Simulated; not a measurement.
# CuMo: structure types compared

Aim: relax 2 candidate structures of CuMo by the same steps and rank them by energy.

Computed with an electronic-structure code (DFT PBE, scalar-relativistic, plane waves, PAW, unless a step's input says otherwise).

### Step 1. Starting point

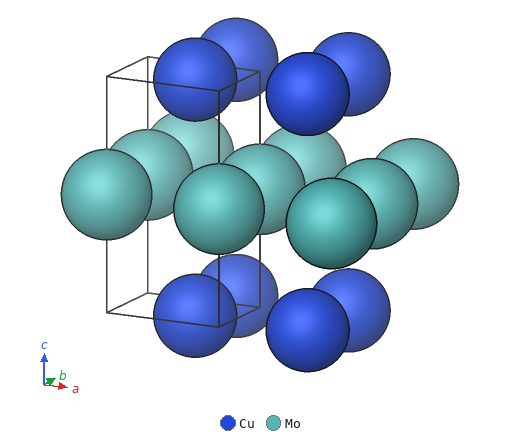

Start, viewed slightly off an axis; copper blue, molybdenum teal. 2×2×1 cells are drawn. Atoms on the faces are drawn again on the opposite ones.

Coordinates:

```
CELL_PARAMETERS angstrom
2.80628 0.00000 0.00000
-1.40314 2.43031 0.00000
0.00000 0.00000 4.20790
ATOMIC_POSITIONS crystal
Cu 0.66667 0.33333 0.00000
Mo 0.00000 0.00000 0.50000
```

This is candidate A: LiPd type (P-6m2, No. 187).

### Step 2. A first look at the start (candidate A)

Contents of input.yaml:

```yaml
crystal:
  lattice:
    - [2.8062827126, 0.0, 0.0]
    - [-1.4031413563, 2.4303121194, 0.0]
    - [0.0, 0.0, 4.2079042831]
  atoms:
    - { symbol: Cu, position: [0.6666666667, 0.3333333333, 0.0] }
    - { symbol: Mo, position: [0.0, 0.0, 0.5] }
basis:
  ecutwfc: 420
kpoints:
  mp_grid: { grid: [6, 6, 4] }
hamiltonian:
  xc: pbe
scf:
  occupations: { method: gaussian, width: 0.1 }
  lower_state_search: "off"
output:
  forces: true
  stress: true
  eigenvalues: true
```

On the command line:

```sh
$ dft run input.yaml --threads 1 --pin off --max-ram 2560MiB --backend cpu --events-out ev --progress --plain --runs-dir out
```

Output, shortened:

```text
Warning: RAYON_NUM_THREADS=1 ignored (pool sized by the plan → 1); use --threads N
[...]
Pseudopotentials: kind: paw
Pseudopotential: Cu, paw, valence charge 19, recommended cutoff 420 eV (normal), Cu.paw
Pseudopotential: Mo, paw, valence charge 14, recommended cutoff 420 eV (normal), Mo.paw
Functional definition: PBE
[...]
Crystal: 2 atoms, lattice volume = 28.699 Å³
Basis set: ecut = 420 eV, 579 PW (Γ), exchange–correlation on 40×40×60 points (8 copies of the dense FFT grid, shifted against one another)
Bands: 21, of which v1, the nominal top of the filled ones, is band 17 counted from 1 (16 counted from 0)
Symmetry: 12 space group operations
Space group: P-6m2 (ITA 187), of the structure as read, at distance tolerance 3.1e-5 Å
[...]
SCF iter   6: F=-11580.280669 eV  HF=-11580.280669 eV  |F-HF|=8.09e-8  |Δ(HF+E_count)|=   2.79e-7  Δρ=2.12e-5  dr2=8.48e-8  ethr=3.03e-10  ⟨swp⟩=5.3  Hψ=1886  notcnv=0
[...]
SCF converged after 6 iterations
Free energy (F): -11580.280669 eV
[...]
E sigma→0 (E₀):  -11580.273478 eV
Entropy (-TS):   -0.014382 eV (-7.191 meV/atom)
Fermi energy:    18.253620 eV
[...]
--- Forces (eV/Å), atoms counted from 1 ---
  atom   1  Cu     0.00000000     0.00000000     0.00000000
  atom   2  Mo     0.00000000    -0.00000000     0.00000000
[...]
--- Stress (GPa, compression-positive) ---
      -10.549330       0.000000       0.000000
        0.000000     -10.549330       0.000000
        0.000000       0.000000      15.463522
  P = ⅓ Tr σ = -1.8784 GPa (-18.784 kbar)
--- Band table (eV; the first three rows and the last of 21) ---
[... band rows left out ...]
[...]
```

It took 1.6 s on 1 thread of Arm Neoverse V1, shared host; peak memory 0.28 GiB.

The probe gives pressure -1.9 GPa, largest force 0.00 eV/Å, gap on this mesh none (metal). By this gap the next run takes a mesh of 24×24×14.

### Step 3. Full relaxation (candidate A)

Edit input.yaml of step 2 so:

```diff
@@ -11,3 +11,3 @@
 kpoints:
-  mp_grid: { grid: [6, 6, 4] }
+  mp_grid: { grid: [24, 24, 14] }
 hamiltonian:
@@ -16,3 +16,2 @@
   occupations: { method: gaussian, width: 0.1 }
-  lower_state_search: "off"
 output:
@@ -21 +20,6 @@
   eigenvalues: true
+relax:
+  adjacent_minimum: "off"
+  f_tol: 0.01
+  max_steps: 80
+  cell: { stress_tol: 0.05 }
```

On the command line:

```sh
$ dft run input.yaml --threads 1 --pin off --max-ram 2560MiB --backend cpu --events-out ev --progress --plain --runs-dir out
```

Output:

```text
Warning: RAYON_NUM_THREADS=1 ignored (pool sized by the plan → 1); use --threads N
Engine: dft, aarch64-unknown-linux-gnu
[... 4 set-up lines as earlier in the session ...]
  parameter kappa = 0.804
  parameter beta = 0.06672455060314922
  exchange = pbe_x(kappa = kappa, mu = beta*pi^2/3)
  correlation = pbe_c(beta = beta)
Crystal: 2 atoms, lattice volume = 28.699 Å³
Basis set: ecut = 420 eV, 579 PW (Γ), exchange–correlation on 40×40×60 points (8 copies of the dense FFT grid, shifted against one another)
Bands: 21, of which v1, the nominal top of the filled ones, is band 17 counted from 1 (16 counted from 0)
[... 2 set-up lines as earlier in the session ...]
k-points: 488 of 8064 (time reversal used)
Non-local potential: Cu, projectors of the file, l = 0: 3, l = 1: 2, l = 2: 3, l = 3: 1
Non-local potential: Mo, projectors of the file, l = 0: 3, l = 1: 2, l = 2: 2, l = 3: 1
PAW form: soft (Blöchl's): semilocal exchange-correlation on the pseudo side does not see the compensation charge
PAW one-centre angular grid: Cu, 590 points (default); XC on 64 Gauss nodes
PAW one-centre angular grid: Mo, 590 points (default); XC on 64 Gauss nodes
Initial density: superposition of atomic densities (neutral atoms: chi_scale 0, normalization atom), corrected by the library's trained network
Initial wavefunctions: pseudopotential atomic-orbital guess
Functional: x = pbe(κ = 0.804, μ = 0.2195149727645171), c = pbe(β = 0.06672455060314922)
SCF iter   1: F=—  HF=-11580.292808 eV  |F-HF|=—  |Δ(HF+E_count)|=         —  Δρ=6.03e-3  dr2=5.66e-3  ethr=1.77e-3  ⟨swp⟩=5.1  Hψ=40571  notcnv=0
preconditioner: auto → none  [metal: Δε(μ)=0.003 eV  Ē_g=6.909 eV  σ=0.100 eV  W_gap=0.02  n_scr=8 (ndim 8)  ℏωp=28.6 eV  f_vac=0.000  D(μ)=2.19/eV (n_scr^D=22)  sad-step TF]
SCF iter   2: F=—  HF=-11580.294148 eV  |F-HF|=—  |Δ(HF+E_count)|=   1.34e-3  Δρ=3.03e-3  dr2=1.38e-3  ethr=1.72e-5  ⟨swp⟩=2.1  Hψ=18621  notcnv=0
SCF iter   3: F=—  HF=-11580.294357 eV  |F-HF|=—  |Δ(HF+E_count)|=   2.09e-4  Δρ=1.18e-3  dr2=2.25e-4  ethr=4.17e-6  ⟨swp⟩=2.4  Hψ=17110  notcnv=0
SCF iter   4: F=—  HF=-11580.294327 eV  |F-HF|=—  |Δ(HF+E_count)|=   2.98e-5  Δρ=1.54e-4  dr2=4.78e-6  ethr=6.83e-7  ⟨swp⟩=2.1  Hψ=14178  notcnv=0
SCF iter   5: F=—  HF=-11580.294329 eV  |F-HF|=—  |Δ(HF+E_count)|=   1.67e-6  Δρ=6.05e-5  dr2=5.91e-7  ethr=1.45e-8  ⟨swp⟩=2.1  Hψ=14629  notcnv=0
SCF iter   6: F=—  HF=-11580.294329 eV  |F-HF|=—  |Δ(HF+E_count)|=   8.18e-8  Δρ=3.10e-5  dr2=1.68e-7  ethr=3.03e-10  ⟨swp⟩=5.8  Hψ=43791  notcnv=0
SCF iter   7: F=-11580.294329 eV  HF=-11580.294329 eV  |F-HF|=5.83e-9  |Δ(HF+E_count)|=   3.98e-8  Δρ=5.38e-6  dr2=5.02e-9  ethr=3.03e-10  ⟨swp⟩=4.0  Hψ=32543  notcnv=0
SCF 1 converged in 7 iterations: F = -11580.294329 eV  dr2 = 5.02e-9
relax step   1: F+E_penalty+E_count = -11580.29432900 eV  Δ(F+E_penalty+E_count) = +0.000e0 eV  max|allowed force component| = 4.163e-17 eV/Å  Δτ_max = 0.0000 Å  P = -1.991 GPa  Ω = 28.699 Å³  (7 SCF iters, dr2 threshold 1.00e-7 eV, accepted)
Crystal: 2 atoms, lattice volume = 27.835 Å³
Basis set: ecut = 420 eV, 549 PW (Γ), exchange–correlation on 40×40×60 points (8 copies of the dense FFT grid, shifted against one another)
Initial density: handed on by an earlier stage of this run
Initial wavefunctions: those handed on with the density
iter 1 solved again at ethr=2.14e-5 eV; its pass at ethr=3.10e-3 eV (dr2=7.06e-3 eV) is discarded
SCF iter   1: F=—  HF=-11580.490510 eV  |F-HF|=—  |Δ(HF+E_count)|=         —  Δρ=6.49e-3  dr2=7.16e-3  ethr=2.14e-5  ⟨swp⟩=1.8  Hψ=64688  notcnv=0
preconditioner: auto → none  [metal: Δε(μ)=0.006 eV  Ē_g=7.055 eV  σ=0.100 eV  W_gap=0.03  n_scr=8 (ndim 8)  ℏωp=29.0 eV  f_vac=0.000  D(μ)=1.69/eV (n_scr^D=22)]
SCF iter   2: F=—  HF=-11580.490063 eV  |F-HF|=—  |Δ(HF+E_count)|=   4.47e-4  Δρ=2.73e-3  dr2=8.28e-4  ethr=2.14e-5  ⟨swp⟩=1.4  Hψ=12059  notcnv=0
SCF iter   3: F=—  HF=-11580.490253 eV  |F-HF|=—  |Δ(HF+E_count)|=   1.90e-4  Δρ=8.21e-4  dr2=1.03e-4  ethr=2.51e-6  ⟨swp⟩=2.1  Hψ=14315  notcnv=0
SCF iter   4: F=—  HF=-11580.490248 eV  |F-HF|=—  |Δ(HF+E_count)|=   4.99e-6  Δρ=3.12e-4  dr2=1.38e-5  ethr=3.12e-7  ⟨swp⟩=2.0  Hψ=17730  notcnv=0
SCF iter   5: F=—  HF=-11580.490246 eV  |F-HF|=—  |Δ(HF+E_count)|=   1.95e-6  Δρ=4.80e-5  dr2=3.19e-7  ethr=4.19e-8  ⟨swp⟩=2.0  Hψ=13265  notcnv=0
SCF iter   6: F=-11580.490246 eV  HF=-11580.490246 eV  |F-HF|=4.29e-10  |Δ(HF+E_count)|=   3.03e-8  Δρ=5.18e-6  dr2=2.31e-9  ethr=6.06e-10  ⟨swp⟩=5.0  Hψ=44774  notcnv=0
SCF 2 converged in 6 iterations: F = -11580.490246 eV  dr2 = 2.31e-9
relax step   2: F+E_penalty+E_count = -11580.49024602 eV  Δ(F+E_penalty+E_count) = -1.959e-1 eV  max|allowed force component| = 9.021e-17 eV/Å  Δτ_max = 0.0000 Å  P = +3.074 GPa  Ω = 27.835 Å³  energy of the carried Pulay correction = +2.380e-4 eV  (6 SCF iters, dr2 threshold 2.00e-7 eV, accepted)
Crystal: 2 atoms, lattice volume = 28.743 Å³
iter 1 solved again at ethr=2.97e-4 eV; its pass at ethr=3.10e-3 eV (dr2=9.81e-2 eV) is discarded
SCF iter   1: F=—  HF=-11580.528068 eV  |F-HF|=—  |Δ(HF+E_count)|=         —  Δρ=2.03e-2  dr2=9.77e-2  ethr=2.97e-4  ⟨swp⟩=1.0  Hψ=65828  notcnv=0
preconditioner: auto → Kerker (q_TF=auto, 2.792 Å⁻¹)  [metal: Δε(μ)=0.001 eV  Ē_g=6.905 eV  σ=0.100 eV  W_gap=0.01  n_scr=10 (ndim 8)  ℏωp=28.6 eV  f_vac=0.000  D(μ)=1.56/eV (n_scr^D=22)]
SCF iter   2: F=—  HF=-11580.517903 eV  |F-HF|=—  |Δ(HF+E_count)|=   1.02e-2  Δρ=4.15e-3  dr2=7.30e-3  ethr=2.96e-4  ⟨swp⟩=2.3  Hψ=15296  notcnv=0
SCF iter   3: F=—  HF=-11580.516101 eV  |F-HF|=—  |Δ(HF+E_count)|=   1.80e-3  Δρ=3.07e-3  dr2=3.63e-3  ethr=2.21e-5  ⟨swp⟩=2.3  Hψ=16174  notcnv=0
SCF iter   4: F=—  HF=-11580.515703 eV  |F-HF|=—  |Δ(HF+E_count)|=   3.99e-4  Δρ=6.50e-4  dr2=1.13e-4  ethr=1.10e-5  ⟨swp⟩=1.2  Hψ=11251  notcnv=0
SCF iter   5: F=—  HF=-11580.515772 eV  |F-HF|=—  |Δ(HF+E_count)|=   6.96e-5  Δρ=1.55e-4  dr2=9.12e-6  ethr=3.44e-7  ⟨swp⟩=2.0  Hψ=18173  notcnv=0
SCF iter   6: F=—  HF=-11580.515773 eV  |F-HF|=—  |Δ(HF+E_count)|=   9.92e-7  Δρ=4.49e-5  dr2=6.46e-7  ethr=2.76e-8  ⟨swp⟩=2.0  Hψ=13898  notcnv=0
SCF iter   7: F=-11580.515773 eV  HF=-11580.515773 eV  |F-HF|=1.84e-8  |Δ(HF+E_count)|=   7.18e-8  Δρ=9.84e-6  dr2=2.79e-8  ethr=6.06e-10  ⟨swp⟩=6.1  Hψ=46202  notcnv=0
SCF 3 converged in 7 iterations: F = -11580.515773 eV  dr2 = 2.79e-8
relax step   3: F+E_penalty+E_count = -11580.51577316 eV  Δ(F+E_penalty+E_count) = -2.553e-2 eV  max|allowed force component| = 4.626e-18 eV/Å  Δτ_max = 0.0000 Å  P = -2.379 GPa  Ω = 28.743 Å³  energy of the carried Pulay correction = -1.791e-4 eV  (7 SCF iters, dr2 threshold 2.00e-7 eV, accepted)
[... 10 lines left out ...]
relax step   4: F+E_penalty+E_count = -11580.52010023 eV  Δ(F+E_penalty+E_count) = -4.327e-3 eV  max|allowed force component| = 8.095e-17 eV/Å  Δτ_max = 0.0000 Å  P = +0.384 GPa  Ω = 28.297 Å³  energy of the carried Pulay correction = +3.188e-6 eV  (6 SCF iters, dr2 threshold 2.00e-7 eV, accepted)
[... 12 lines left out ...]
relax step   5: F+E_penalty+E_count = -11580.52024587 eV  Δ(F+E_penalty+E_count) = -1.456e-4 eV  max|allowed force component| = 4.626e-17 eV/Å  Δτ_max = 0.0000 Å  P = -0.100 GPa  Ω = 28.356 Å³  energy of the carried Pulay correction = -1.493e-5 eV  (6 SCF iters, dr2 threshold 2.00e-7 eV, accepted)
[... 13 lines left out ...]
relax step   6: F+E_penalty+E_count = -11580.52027787 eV  Δ(F+E_penalty+E_count) = -3.200e-5 eV  max|allowed force component| = 1.226e-16 eV/Å  Δτ_max = 0.0000 Å  P = +0.002 GPa  Ω = 28.344 Å³  energy of the carried Pulay correction = -1.199e-5 eV  (6 SCF iters, dr2 threshold 1.15e-7 eV, accepted)
[... 12 lines left out ...]
relax step   7: F+E_penalty+E_count = -11580.52058929 eV  Δ(F+E_penalty+E_count) = -3.114e-4 eV  max|allowed force component| = 1.295e-16 eV/Å  Δτ_max = 0.0000 Å  P = +0.069 GPa  Ω = 28.344 Å³  stress off target by 1.66e-1 GPa  SCF on the basis re-selected at this cell (its energy is not comparable with the rows above)  (7 SCF iters)
[... 13 lines left out ...]
relax step   8: F+E_penalty+E_count = -11580.52059185 eV  Δ(F+E_penalty+E_count) = -2.560e-6 eV  max|allowed force component| = 1.156e-17 eV/Å  Δτ_max = 0.0000 Å  P = -0.002 GPa  Ω = 28.357 Å³  energy of the carried Pulay correction = -5.438e-6 eV  (6 SCF iters, dr2 threshold 6.88e-8 eV, accepted)
iter 1 solved again at ethr=3.32e-8 eV; its pass at ethr=3.10e-3 eV (dr2=1.09e-5 eV) is discarded
SCF iter   1: F=—  HF=-11580.520595 eV  |F-HF|=—  |Δ(HF+E_count)|=         —  Δρ=2.12e-6  dr2=1.01e-9  ethr=3.32e-8  ⟨swp⟩=3.0  Hψ=69941  notcnv=0
eigensolver tolerance schedule: the retry pair's looser diagonalisation over-reported the residual by 10792.16 of it (diagonalisation noise at 0.13 of the residual, at the tolerance the schedule requests for it); recorded, not acted on — ethr = c·dr2/N_el stays at c = 1.0e-1
preconditioner: auto → Kerker (q_TF=auto, 2.798 Å⁻¹)  [metal: Δε(μ)=0.015 eV  Ē_g=6.900 eV  σ=0.100 eV  W_gap=0.09  n_scr=10 (ndim 8)  ℏωp=28.8 eV  f_vac=0.000  D(μ)=1.57/eV (n_scr^D=22)]
SCF iter   2: F=—  HF=-11580.520598 eV  |F-HF|=—  |Δ(HF+E_count)|=   3.05e-6  Δρ=1.05e-6  dr2=9.40e-11  ethr=3.07e-12  ⟨swp⟩=3.1  Hψ=22136  notcnv=0
SCF iter   3: F=—  HF=-11580.520598 eV  |F-HF|=—  |Δ(HF+E_count)|=  2.36e-11  Δρ=7.75e-7  dr2=1.49e-10  ethr=1.00e-12  ⟨swp⟩=2.0  Hψ=13714  notcnv=0
SCF iter   4: F=—  HF=-11580.520598 eV  |F-HF|=—  |Δ(HF+E_count)|=  9.09e-12  Δρ=3.12e-7  dr2=3.50e-11  ethr=1.00e-12  ⟨swp⟩=1.0  Hψ=10248  notcnv=0
iter 5 did not close the SCF: its close was put off for the readings that it lacked (scf_convergence_deferred on its scf_iter line)
SCF iter   5: F=-11580.520598 eV  HF=-11580.520598 eV  |F-HF|=0.00e0  |Δ(HF+E_count)|=  7.28e-12  Δρ=6.51e-8  dr2=2.58e-12  ethr=1.00e-12  ⟨swp⟩=1.0  Hψ=10248  notcnv=0
iter 6 did not close the SCF: its close was put off for the readings that it lacked (scf_convergence_deferred on its scf_iter line)
SCF iter   6: F=-11580.520598 eV  HF=-11580.520598 eV  |F-HF|=3.64e-12  |Δ(HF+E_count)|=    0.00e0  Δρ=3.16e-8  dr2=1.74e-13  ethr=1.00e-12  ⟨swp⟩=1.0  Hψ=10248  notcnv=0
iter 7 did not close the SCF: its close was put off for the readings that it lacked (scf_convergence_deferred on its scf_iter line)
SCF iter   7: F=-11580.520598 eV  HF=-11580.520598 eV  |F-HF|=3.64e-12  |Δ(HF+E_count)|=  3.64e-12  Δρ=8.91e-9  dr2=1.97e-14  ethr=1.00e-12  ⟨swp⟩=1.0  Hψ=10248  notcnv=0
iter 8 did not close the SCF: its close was put off for the readings that it lacked (scf_convergence_deferred on its scf_iter line)
SCF iter   8: F=-11580.520598 eV  HF=-11580.520598 eV  |F-HF|=0.00e0  |Δ(HF+E_count)|=  3.64e-12  Δρ=3.69e-9  dr2=4.63e-15  ethr=1.00e-12  ⟨swp⟩=1.0  Hψ=10248  notcnv=0
SCF iter   9: F=-11580.520598 eV  HF=-11580.520598 eV  |F-HF|=1.82e-12  |Δ(HF+E_count)|=    0.00e0  Δρ=2.81e-9  dr2=2.00e-15  ethr=1.00e-12  ⟨swp⟩=2.0  Hψ=27988  notcnv=0
SCF 9 converged in 9 iterations: F = -11580.520598 eV  dr2 = 2.00e-15
relax step   9: F+E_penalty+E_count = -11580.52059772 eV  Δ(F+E_penalty+E_count) = -5.873e-6 eV  max|allowed force component| = 1.850e-17 eV/Å  Δτ_max = 0.0000 Å  P = -0.003 GPa  Ω = 28.357 Å³  stress off target by 3.34e-3 GPa  SCF on the basis re-selected at this cell (its energy is not comparable with the rows above)  (9 SCF iters)
basis re-selected at this cell: Δ(F+E_penalty+E_count) = -5.873e-6 eV, ΔP = -0.000 GPa vs the last step (what re-selecting the basis moved, of the pressure what is left beyond the Pulay correction that the steps carried, after the strain that the cell walked since its last selection, with what the two solves' SCF thresholds leave and, on support functions, any second-order correction that the steps lacked; it is no measure of the basis error at this ecutwfc). This SCF's stress stands 3.34e-3 GPa from its target on what of the cell is left free (relax.cell.stress_tol is 5.00e-2 GPa) and its largest allowed force component is 1.85e-17 eV/Å (relax.f_tol is 1.00e-2 eV/Å): within both
SCF converged after 9 iterations
Free energy (F): -11580.520598 eV
Harris-Foulkes:  -11580.520598 eV  (|F-HF|=1.82e-12)
Internal energy: -11580.512754 eV  (E = F + TS)
E sigma→0 (E₀):  -11580.516676 eV
Entropy (-TS):   -0.007843 eV (-3.922 meV/atom)
Fermi energy:    18.461619 eV
--- Per-component energies (eV) ---
  E_band       = -419.657397
  E_kinetic    = 740.617356
  E_local      = -5250.907934  (includes V_loc(G=0)·N_el)
  E_nonlocal   = 530.607063
  E_hartree    = 2247.978243
  E_xc         = -272.965055
  E_vxc        = -344.472402  (∫ρ·V_xc dr)
  E_paw        = -4861.848734  (= ΣΔE_a)
  E_vpaw       = -591.458259  (= ΣTr[D̂ρ^β])
  E_aug_tail   = 0.000296  (compensation charges beyond the density's cutoff)
  E_ewald      = -4713.993989
  E_smearing   = -0.007843  (= −TS)
  E_closure    = -0.000000  (closes the sum)
  Σ components = -11580.520598   (vs F -11580.520598, Δ=0.00e0)
--- Forces (eV/Å), atoms counted from 1 ---
  atom   1  Cu     0.00000000     0.00000000     0.00000000
  atom   2  Mo     0.00000000     0.00000000     0.00000000
  max |Σ_I F_I| component: 3.70e-17 eV/Å
--- Stress (GPa, compression-positive) ---
       -0.003341       0.000000       0.000000
        0.000000      -0.003341       0.000000
        0.000000       0.000000      -0.001118
  P = ⅓ Tr σ = -0.0026 GPa (-0.026 kbar)
--- Band table (eV; the first three rows and the last of 488) ---
  k-point 0: bands = ["-94.3874", "-51.8166", "-51.6881", "-51.6881", "-42.5421", "-16.7138", "-15.6750", "-15.6750", "10.3199", "13.5012", "15.4718", "15.4718", "15.5721", "15.9250", "15.9250", "17.9003", "17.9003", "18.1734", "21.1286", "21.1286", "25.2555"]
  k-point 1: bands = ["-94.3874", "-51.8166", "-51.6881", "-51.6881", "-42.5420", "-16.7143", "-15.6750", "-15.6750", "10.3667", "13.4981", "15.4698", "15.4698", "15.5562", "15.9223", "15.9223", "17.9078", "17.9078", "18.0273", "21.1272", "21.1272", "25.4487"]
  k-point 2: bands = ["-94.3874", "-51.8166", "-51.6881", "-51.6881", "-42.5419", "-16.7157", "-15.6750", "-15.6750", "10.5053", "13.4842", "15.4644", "15.4644", "15.5092", "15.9142", "15.9142", "17.6464", "17.9290", "17.9290", "21.1230", "21.1230", "25.9704"]
  k-point 487: bands = ["-94.3824", "-51.8105", "-51.7209", "-51.7207", "-42.2266", "-16.8113", "-16.8068", "-16.4192", "14.4026", "14.7570", "14.7587", "14.9977", "15.2267", "16.8724", "17.0733", "17.4857", "17.6931", "20.0810", "22.3454", "25.0254", "26.5339"]
--- Relaxed structure (7 steps of the walk, 7 accepted, 2 SCFs on fresh bases) ---
  F+E_penalty+E_count = -11580.52059772 eV   max|allowed force component| = 1.850e-17 eV/Å   (the final SCF, on the basis selected at the relaxed cell)
  cell:  # Å, volume = 28.3570 Å³
    - [2.67718179660937, -8.238071915366297e-34, 0.0]
    - [-1.338590898304685, 2.3185074464129785, 0.0]
    - [0.0, 0.0, 4.568497952251437]
  atoms:
    - { symbol: Cu, position: [0.6666666666666666, 0.33333333333333326, 0.0] }
    - { symbol: Mo, position: [-3.700743415524894e-17, -1.1622775647911607e-33, 0.49999999999999994] }
```

Wall time 5.6 min (1 thread of Arm Neoverse V1, shared host); peak memory 0.59 GiB.

Step by step:

```csv
step,E - E(step 1) (eV/cell),largest force component (eV/Å),pressure (GPa),volume (Å³)
1,0.0000,0.0000,-1.99,28.70
2,-0.1959,0.0000,3.07,27.83
3,-0.2214,0.0000,-2.38,28.74
4,-0.2258,0.0000,0.38,28.30
5,-0.2259,0.0000,-0.10,28.36
6,-0.2259,0.0000,0.00,28.34
7,-0.2263,0.0000,0.07,28.34
8,-0.2263,0.0000,0.00,28.36
9,-0.2263,0.0000,0.00,28.36
```

Step 1 is the start. Steps 7, 9 each repeat the geometry before them on a plane-wave basis chosen anew, so the energy can jump there without any move.

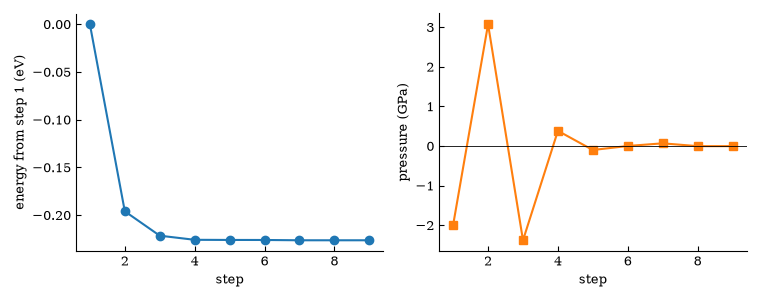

Energy and pressure along the relaxation.

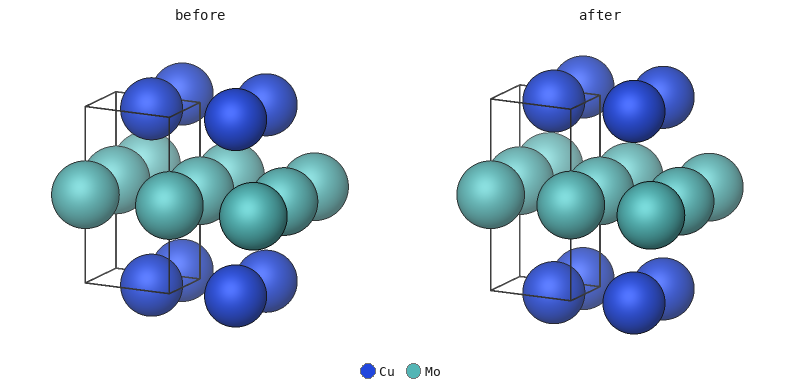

Before and after, at one scale.

|  | before | after | change |
| --- | --- | --- | --- |
| a (Å) | 2.806 | 2.677 | -4.6 % |
| b (Å) | 2.806 | 2.677 | -4.6 % |
| c (Å) | 4.208 | 4.568 | +8.6 % |
| volume (Å³/atom) | 14.35 | 14.18 | -1.2 % |
| shortest distance (Å) | 2.656 | 2.677 | +0.8 % |
| space group (0.01 Å) | P-6m2 | P-6m2 | same |

Forces and stress were held to the start's 12 operations: a distortion of lower symmetry was not tested.

### Step 4. The same system, input altered

Contents of input.yaml:

```yaml
crystal:
  lattice:
    - [2.6771817966, 0.0, 0.0]
    - [-1.3385908983, 2.3185074464, 0.0]
    - [0.0, 0.0, 4.5684979523]
  atoms:
    - { symbol: Cu, position: [0.6666666667, 0.3333333333, 0.0] }
    - { symbol: Mo, position: [0.0, 0.0, 0.5] }
basis:
  ecutwfc: 420
kpoints:
  mp_grid: { grid: [24, 24, 14] }
hamiltonian:
  xc: pbe
scf:
  occupations: { method: gaussian, width: 0.1 }
  max_iter: 50
output:
  forces: true
  eigenvalues: true
  stress: true
total_charge: 10
```

On the command line:

```sh
$ dft run input.yaml --threads 1 --pin off --max-ram 2560MiB --backend cpu --events-out ev --progress --plain --runs-dir out
```

Output, shortened:

```text
Warning: RAYON_NUM_THREADS=1 ignored (pool sized by the plan → 1); use --threads N
[...]
[... 4 set-up lines as earlier in the session ...]
[...]
Crystal: 2 atoms, lattice volume = 28.357 Å³
[...]
  atom   2  Mo    -0.00000000     0.00000000     0.00000000
[...]
--- Stress (GPa, compression-positive) ---
      245.775562       0.000000       0.000000
        0.000000     245.775562       0.000000
        0.000000       0.000000      92.830959
  P = ⅓ Tr σ = 194.7940 GPa (1947.940 kbar)
--- Band table (eV; the first three rows and the last of 488) ---
  k-point 0: bands = ["-102.9367", "-59.8372", "-59.8372", "-59.6338", "-50.4609", "-23.8962", "-23.8962", "-23.4927", "9.4193", "9.4691", "9.4691", "9.6945", "9.6945", "12.2030", "13.2089", "13.2089"]
[...]
```

It took 58 s on 1 thread of Arm Neoverse V1, shared host; peak memory 0.52 GiB.

[end of part 1 of 3]
